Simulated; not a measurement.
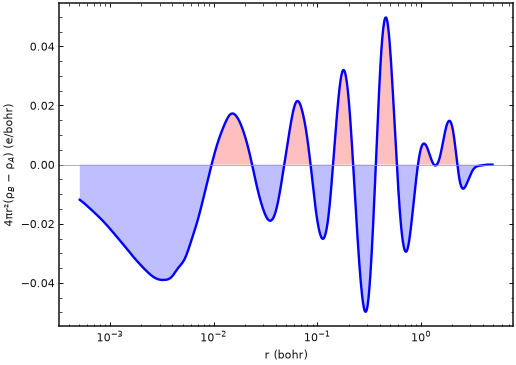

The californium ion Cf⁴⁺ in [Rn] 5f8 was computed by two methods: B86b + PBE correlation; Wu-Cohen GGA. Both runs are scalar-relativistic and spherical. Computed with the in-house radial solver.

The plot shows the radial density of run B less that of run A; on the logarithmic r axis, areas aren't charges.

A is B86b + PBE correlation and B is Wu-Cohen GGA.

**Where does the charge move between the methods?**

B holds 0.018 electrons more than A where the difference is positive (most at r = 0.46 bohr) and as many fewer where it is negative (most at r = 0.29 bohr), out of 94 electrons.

Cost: two timed runs behind this needed 0.19 s of wall time each, on one thread (processor not recorded).
